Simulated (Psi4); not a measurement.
# C3H4N2 (imidazole) at MP3/def2-SVP

Aim: the energy change on altering one bond length of C3H4N2 (imidazole) at MP3/def2-SVP, from 2 runs. 

Program for the calculation: Psi4 1.11.

1 further run of the same task is left out (set aside as unsound or not needed). Runs told in other sessions of the task aren't counted.

### Step 1. The molecule

C3H4N2: 9 atoms, total charge 0, spin state singlet. SMILES: `c1c[nH]cn1`. Geometry: relaxed at PBE0-D4/def2-TZVP.

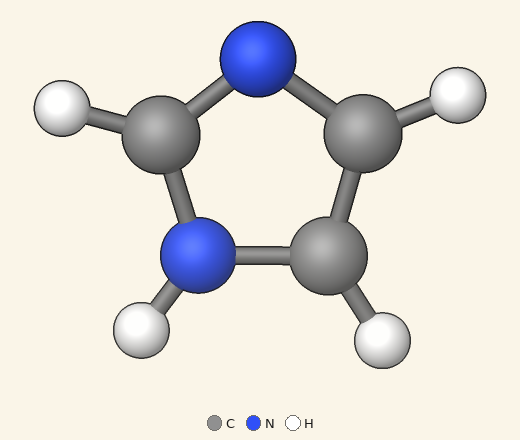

The structure, seen from a chosen angle (carbon grey, nitrogen blue, hydrogen white).

### Step 2. The energy at MP3/def2-SVP

job.inp reads:

```
memory 2.2 GB

molecule {
  C
  C 1 r2
  N 2 r3 1 a3
  C 3 r4 2 a4 1 d4
  N 4 r5 3 a5 2 d5
  H 1 r6 2 a6 3 d6
  H 2 r7 1 a7 6 d7
  H 3 r8 4 a8 5 d8
  H 4 r9 5 a9 1 d9

  r2 = 1.365305
  r3 = 1.368629
  a3 = 105.06607
  r4 = 1.355261
  a4 = 107.35053
  d4 = -0.00015
  r5 = 1.306562
  a5 = 111.60521
  d5 = -5e-05
  r6 = 1.078895
  a6 = 127.84913
  d6 = -179.99945
  r7 = 1.077091
  a7 = 132.54739
  d7 = -0.00103
  r8 = 1.004409
  a8 = 126.41978
  d8 = 179.99949
  r9 = 1.079825
  a9 = 125.93693
  d9 = -179.99883
  symmetry c1
}

set basis def2-SVP
set reference rhf
set puream true
set e_convergence 1e-09
set d_convergence 1e-08
set scf_type pk
set num_frozen_docc 5
set mp_type conv

energy('mp3')
print_variables()
```

The run is started by

```
$ psi4 job.inp job.out -n 1
```

job.out, cut to the lines that bear on the results:

```text
[...]
  Running in c1 symmetry.
[...]
  Nuclear repulsion =  164.120480491587728
[...]
  Multiplicity = 1
[...]
  Nalpha       = 18
  Nbeta        = 18
[...]
    Number of basis functions: 90
[...]
   @RHF iter   1:  -224.55206753972058   -1.04362e-01   4.39132e-03 DIIS/ADIIS
[...]
   @RHF iter  13:  -224.64915652900180   -8.61178e-12   8.57642e-09 DIIS
[...]
    Orbital Energies [Eh]
    ---------------------
    Doubly Occupied:
       1A    -15.621770     2A    -15.536340     3A    -11.294917
       4A    -11.261752     5A    -11.240972     6A     -1.336503
       7A     -1.156087     8A     -0.998776     9A     -0.824292
      10A     -0.796814    11A     -0.758246    12A     -0.612366
      13A     -0.604224    14A     -0.602724    15A     -0.571059
      16A     -0.431702    17A     -0.400529    18A     -0.322165
[...]
  @RHF Final Energy:  -224.64915652900180
   => Energetics <=
    Nuclear Repulsion Energy =            164.1204804915877276
    One-Electron Energy =                -628.7967948091527433
    Two-Electron Energy =                 240.0271577885632155
    Total Energy =                       -224.6491565290018002
[...]
 Multipole Moments:
 ------------------------------------------------------------------------------------
     Multipole            Electronic (a.u.)      Nuclear  (a.u.)        Total (a.u.)
 ------------------------------------------------------------------------------------
 L = 1.  Multiply by 2.5417464519 to convert [e a0] to [Debye]
 Dipole X            :         -0.0000249            0.0000398            0.0000148
 Dipole Y            :         -0.6919439            0.5721167           -0.1198272
 Dipole Z            :         -0.3226699            1.8727979            1.5501280
 Magnitude           :                                                    1.5547525
[...]
	SCS-MP2 Total Energy (a.u.)        :  -225.34505522531802
	SOS-MP2 Total Energy (a.u.)        :  -225.33428144725528
[...]
	SOS-PI-MP2 Total Energy (a.u.)     :  -225.38698336404400
[...]
	MP2 Total Energy (a.u.)            :  -225.36660278144362
[...]
	SCS-MP3 Total Energy (a.u.)        :  -225.34962563154326
[...]
	MP3 Total Energy (a.u.)            :  -225.38488440634458
[...]
```

Wall time 8.7 s (1 thread of AMD EPYC 7R43 (Zen 3), shared host); peak memory 0.59 GiB.

### Step 3. The distorted shape at the same level

calc.dat reads:

```
memory 2200 MB

molecule mol {
  0 1
  C     -0.235864     1.210060    -0.258763
  C      0.471106     0.066530    -0.496653
  N     -0.033924    -0.853240     0.382047
  C     -1.005234    -0.236830     1.098517
  N     -1.152414     1.009890     0.736397
  H     -0.134354     2.165350    -0.749813
  H      1.499340    -0.241150    -1.395890
  H      0.261976    -1.808370     0.476957
  H     -1.568804    -0.744240     1.867247
  symmetry c1
}

set {
  basis def2-SVP
  puream true
  e_convergence 1e-09
  d_convergence 1e-08
  scf_type pk
  num_frozen_docc 5
  mp_type conv
}

E = energy("mp3")
print_variables()
```

The run is started by

```
$ psi4 calc.dat calc.out -n 1
```

calc.out, cut to the lines that bear on the results:

```text
[...]
  Running in c1 symmetry.
[...]
  Nuclear repulsion =  162.854027649755665
[...]
  Multiplicity = 1
[...]
  Nalpha       = 18
  Nbeta        = 18
[...]
    Number of basis functions: 90
[...]
   @RHF iter   1:  -224.49854520143094   -2.05371e-01   4.52337e-03 DIIS/ADIIS
[...]
   @RHF iter  13:  -224.60373529504884   -5.11591e-12   6.35731e-09 DIIS
[...]
    Orbital Energies [Eh]
    ---------------------
    Doubly Occupied:
       1A    -15.625263     2A    -15.539257     3A    -11.297258
       4A    -11.290577     5A    -11.243875     6A     -1.339476
       7A     -1.158137     8A     -0.994110     9A     -0.825373
      10A     -0.794266    11A     -0.735805    12A     -0.615219
      13A     -0.605513    14A     -0.573455    15A     -0.539772
      16A     -0.432364    17A     -0.402965    18A     -0.324297
[...]
  @RHF Final Energy:  -224.60373529504884
   => Energetics <=
    Nuclear Repulsion Energy =            162.8540276497556647
    One-Electron Energy =                -626.2415593981218080
    Two-Electron Energy =                 238.7837964533173079
    Total Energy =                       -224.6037352950488355
[...]
 Multipole Moments:
 ------------------------------------------------------------------------------------
     Multipole            Electronic (a.u.)      Nuclear  (a.u.)        Total (a.u.)
 ------------------------------------------------------------------------------------
 L = 1.  Multiply by 2.5417464519 to convert [e a0] to [Debye]
 Dipole X            :         -0.7621051            1.4773806            0.7152756
 Dipole Y            :          0.0104435           -1.3620403           -1.3515968
 Dipole Z            :          0.7553149           -0.9165905           -0.1612756
 Magnitude           :                                                    1.5376745
[...]
	SCS-MP2 Total Energy (a.u.)        :  -225.30563700273862
	SOS-MP2 Total Energy (a.u.)        :  -225.29507574569425
[...]
	SOS-PI-MP2 Total Energy (a.u.)     :  -225.34825578035930
[...]
	MP2 Total Energy (a.u.)            :  -225.32675951682731
[...]
	SCS-MP3 Total Energy (a.u.)        :  -225.31002963645309
[...]
	MP3 Total Energy (a.u.)            :  -225.34433005168523
[...]
```

Wall time 8.4 s (1 thread of AMD EPYC 7R43 (Zen 3), shared host); peak memory 0.59 GiB.

### Step 4. What came out

At MP3/def2-SVP, 5 core orbitals frozen:

| quantity | value |
| --- | --- |
| first shape: total energy | -225.38488 Eh |
| first shape: HOMO energy (Hartree–Fock orbitals) | -8.77 eV |
| first shape: LUMO energy (Hartree–Fock orbitals) | 4.59 eV |
| first shape: HOMO–LUMO gap (Hartree–Fock orbitals) | 13.36 eV |
| first shape: correlation energy (5 core orbitals frozen) | -735.7 mEh |
| distorted shape: total energy | -225.34433 Eh |
| distorted shape: HOMO energy (Hartree–Fock orbitals) | -8.82 eV |
| distorted shape: LUMO energy (Hartree–Fock orbitals) | 4.18 eV |
| distorted shape: HOMO–LUMO gap (Hartree–Fock orbitals) | 13.00 eV |
| distorted shape: correlation energy (5 core orbitals frozen) | -740.6 mEh |
| energy change with the C2–H7 bond stretched from 1.077 to 1.400 Å | 1.104 eV |

In words: With the C2–H7 bond stretched from 1.077 to 1.400 Å the energy rises by 1.10 eV (25 kcal/mol). The first shape isn't relaxed at this level, so the change isn't measured from a minimum.
